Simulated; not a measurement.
# Na on Cr(100): the work function

The potential energy of an electron, averaged over planes parallel to the surface, for a clean slab of Cr(100) and one with Na on its upper face (PBE). Zero is each slab's Fermi level.

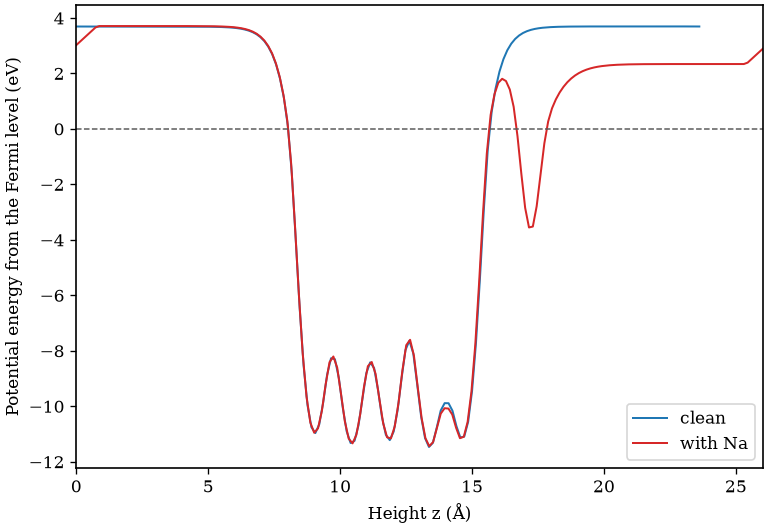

There is one Na atom to 16.6 Å² of surface. Na lowers the work function of the covered face from 3.70 to 2.34 eV; the bare lower face of the same slab stays at 3.71 eV. A drop means that the layer carries a dipole with its positive end outwards, of 0.12 e Å for each adsorbate. The slopes at the cell's edges are the counter-step of the dipole correction.

Unless a measurement is named, the values are calculated.

Run times and hardware (PBE, spin-polarised, cutoff 420 eV), all on 4 threads of Arm Neoverse V1, shared host:

| run | formula | atoms | k-mesh | wall time |
| --- | --- | --- | --- | --- |
| relaxation of atoms | Cr | 5 | 10×10×1 | 57 s |
| relaxation of atoms and DOS | NaCr10 | 22 | 5×5×1 | 7.8 min |
